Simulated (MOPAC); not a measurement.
**PM6-D3H4 run of [CHO2]− (formate(1-))**

What is the vertical ionisation energy of [CHO2]− (formate(1-)) at PM6-D3H4? 

Program for the calculation: MOPAC 23.2.5.

9 further runs of the same task are left out: 9 set aside as unsound or not needed.

### Step 1. Starting point

[CHO2]−: 4 atoms, total charge -1, spin state singlet. SMILES: `O=C[O-]`. Geometry: optimised at PM6-D3H4.

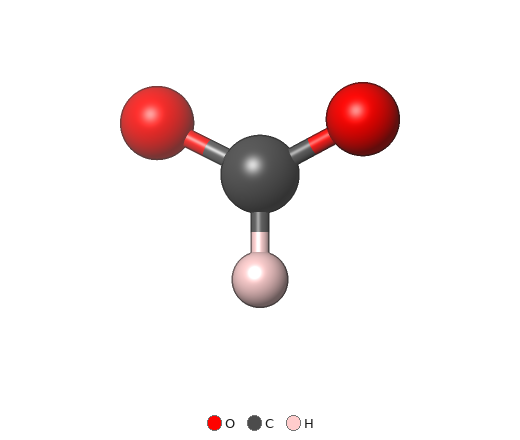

Viewed from a chosen angle; oxygen red, carbon dark grey, hydrogen pink.

### Step 2. Vibrational wavenumbers at PM6-D3H4

The input, cho2.mop:

```
PM6-D3H4 CHARGE=-1 FORCE THERMO(298,398,100) AUX(PRECISION=9) THREADS=1
job CHO2

O     -1.179408 +1     0.012210 +1     0.411169 +1
C      0.002000 +1     0.006279 +1    -0.008186 +1
O      0.779526 +1    -0.976467 +1    -0.044405 +1
H      0.400684 +1     0.970470 +1    -0.386413 +1
```

Launch:

```console
$ mopac cho2.mop
```

cho2.out:

```text
MOPAC v23.2.5
PM6-D3H4 CALCULATION RESULTS
[...]
           Empirical Formula: C H O2  =     4 atoms
      MOLECULAR POINT GROUP   :   C2v
[...]
 DIPOLE           X         Y         Z       TOTAL
 POINT-CHG.    -4.101    -3.829    -0.000     5.610
 HYBRID        -0.062     0.123    -0.000     0.138
 SUM           -4.162    -3.706    -0.000     5.573
          GRADIENT NORM =   0.02987
[...]
          ZERO POINT ENERGY      12.497 KCAL/MOL
[...]
 FREQUENCY           662.28         O 1 -- C 2         +36.3% ( 96.3%)      0.7%
[...]
 FREQUENCY           987.15         C 2 -- H 4         +70.1% ( 93.4%)      0.0%
[...]
 FREQUENCY          1344.04         C 2 -- H 4         +97.8% ( 94.5%)      0.0%
[...]
 FREQUENCY          1427.43         O 1 -- C 2         +43.7% ( 76.5%)     68.5%
[...]
 FREQUENCY          1724.77         C 2 -- O 3         +37.8% ( 86.4%)     90.1%
[...]
 FREQUENCY          2596.42         C 2 -- H 4         +98.4% ( 99.8%)    100.0%
[...]
   TEMP. (K)   PARTITION FUNCTION   H.O.F.    ENTHALPY  HEAT CAPACITY ENTROPY
                                   KCAL/MOL   CAL/MOLE    CAL/K/MOL  CAL/K/MOL
 298.00  VIB.     0.1054D+01                   116.1243     1.5515     0.4951
         ROT.     0.3649D+04                   888.2803     2.9808    19.2802
         INT.     0.3848D+04                  1004.4046     4.5323    19.7753
         TRA.     0.2920D+27                  1480.4672     4.9680    37.3367
         TOT.                     -115.185    2484.8718     9.5003    57.1121
 298.00  VIB.     0.1054D+01                   116.1243     1.5515     0.4951
         ROT.     0.3649D+04                   888.2803     2.9808    19.2802
[...]
           FORCE CONSTANT IN CARTESIAN COORDINATES (Millidynes/A)
    ATOM   CHEMICAL       X               Y               Z
   NUMBER   SYMBOL  FORCE CONSTANT  FORCE CONSTANT  FORCE CONSTANT
      1       O       11.244035        1.111999        0.305483
      2       C       13.379276        9.782720        2.745686
      3       O        4.867239        7.488795        0.305483
      4       H        1.563962        3.248578        0.312252
[...]
 * JOB ENDED NORMALLY *
[...]
```

Run time: 0.06 s. Hardware: 1 thread of Arm Neoverse N1, shared host.

### Step 3. Doublet neutral CHO2: the energy at PM6-D3H4

The input, input.mop:

```
1SCF DOUBLET DISP PM6-D3H4 AUX(PRECISION=6) T=10M THREADS=1
energy of CHO2

O     -1.179408 +1     0.012210 +1     0.411169 +1
C      0.002000 +1     0.006279 +1    -0.008186 +1
O      0.779526 +1    -0.976467 +1    -0.044405 +1
H      0.400684 +1     0.970470 +1    -0.386413 +1
```

Launch:

```console
$ mopac input.mop
```

input.out (excerpt; [...] marks lines left out):

```text
MOPAC v23.2.5
PM6-D3H4 CALCULATION RESULTS
[...]
           Empirical Formula: C H O2  =     4 atoms
      MOLECULAR POINT GROUP   :   C2v
[...]
     SCF FIELD WAS ACHIEVED
[...]
                              SUM =        -22.73534 KCAL/MOL = FINAL HEAT OF FORMATION
          TOTAL ENERGY            =       -716.52407 EV
          ELECTRONIC ENERGY       =      -1460.18186 EV
          CORE-CORE REPULSION     =        743.65780 EV
          COSMO AREA              =         68.58 SQUARE ANGSTROMS
          COSMO VOLUME            =         49.91 CUBIC ANGSTROMS
          IONIZATION POTENTIAL    =         10.712021 EV
          ALPHA SOMO LUMO (EV)    =        -12.652 -0.154
          BETA  SOMO LUMO (EV)    =        -10.712 -3.740
          NO. OF ALPHA ELECTRONS  =          9
          NO. OF BETA  ELECTRONS  =          8
          MOLECULAR WEIGHT        =         45.0177         POINT GROUP:  C2v
[...]
                             CARTESIAN COORDINATES
   1    O       -1.179408000     0.012210000     0.411169000
   2    C        0.002000000     0.006279000    -0.008186000
   3    O        0.779526000    -0.976467000    -0.044405000
   4    H        0.400684000     0.970470000    -0.386413000
           Empirical Formula: C H O2  =     4 atoms
      MOLECULAR POINT GROUP   :   C2v
[...]
              NET ATOMIC CHARGES AND DIPOLE CONTRIBUTIONS
  ATOM NO.   TYPE          CHARGE      No. of ELECS.   s-Pop       p-Pop
    1          O          -0.319572        6.3196     1.88685     4.43273
    2          C           0.397259        3.6027     1.10924     2.49350
    3          O          -0.319488        6.3195     1.88686     4.43263
    4          H           0.241801        0.7582     0.75820
 DIPOLE           X         Y         Z       TOTAL
 POINT-CHG.     1.083     2.619    -1.027     3.015
 HYBRID        -0.060    -0.146     0.057     0.168
 SUM            1.023     2.473    -0.970     2.846
[...]
                    (S**2)  =    0.774882
[...]
 * JOB ENDED NORMALLY *
[...]
```

Run time: 0.04 s. Hardware: 1 thread of Arm Neoverse N1, shared host.

### Step 4. Results

Level: PM6-D3H4.

| quantity | value |
| --- | --- |
| run 2, PM6-D3H4: heat of formation | -115.2 kcal/mol |
| run 2, PM6-D3H4: lowest harmonic wavenumber | 662 cm⁻¹ |
| run 2, PM6-D3H4: highest harmonic wavenumber | 2596 cm⁻¹ |
| run 2, PM6-D3H4: zero-point energy | 52.3 kJ/mol |
| doublet neutral CHO2: total energy | -26.33177 Eh |
| doublet neutral CHO2: dipole moment | 2.85 D |
| doublet neutral CHO2: HOMO energy (over α and β) | -10.71 eV |
| doublet neutral CHO2: LUMO energy (over α and β) | -3.74 eV |
| doublet neutral CHO2: dispersion energy | -0.01 kJ/mol |
| doublet neutral CHO2: heat of formation | -22.7 kcal/mol |
| doublet neutral CHO2: ⟨S²⟩ | 0.775 |
| vertical detachment energy (to the doublet neutral) | 4.009 eV |

**Reading.** Removing an electron at fixed nuclei costs 4.01 eV (387 kJ/mol). All 6 modes (run 2, PM6-D3H4) are real, so the shape is a minimum at this level.
